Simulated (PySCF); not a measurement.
```xyz
11
charge 1, multiplicity 1
F    -2.5529    0.7218    1.2742
C    -1.9451    0.2055    0.2756
C    -1.9982   -0.0823   -1.0249
P    -0.4405   -0.5844   -0.2934
C     0.9904    0.4660   -0.6388
F     0.6572    1.7125   -0.9542
C     2.2553    0.0240   -0.5612
F     3.3362    0.6915   -0.7781
F     2.4687   -1.2330   -0.2351
H    -2.6148   -0.0052   -1.9021
H    -0.1510   -1.9137   -0.0681
```

What structure does this define?

The species is C₄H₂F₄P⁺. As SMILES it reads `FC1=C[P@H+]1C(F)=C(F)F`. Independent rings (smallest set): 1 of 3 members. Among its groups: alkene, C–F bond. This geometry has C1 symmetry. Coordination, clear cases only: 2 C trigonal planar.

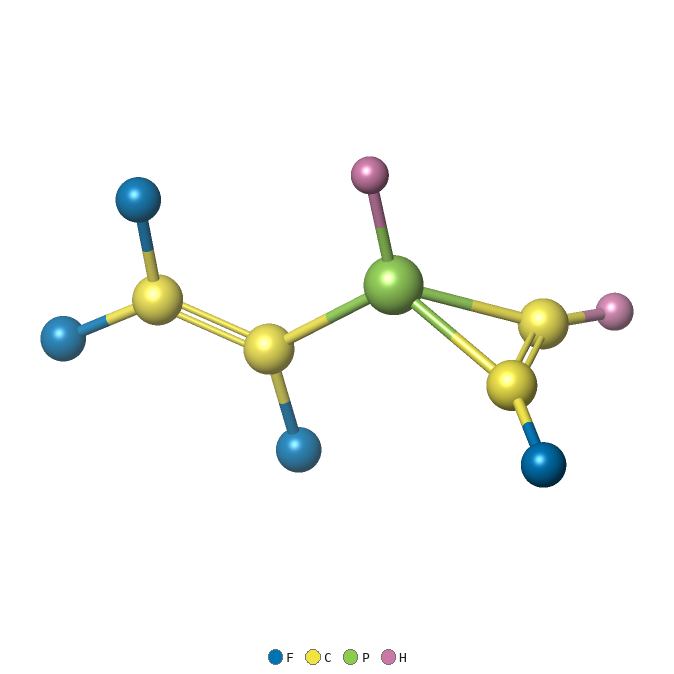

Source: calculation with PySCF.

Timing: the TDDFT CAM-B3LYP/def2-SVPD run behind this (11 atoms in its input) took 95 s of wall time on one thread (processor not recorded).
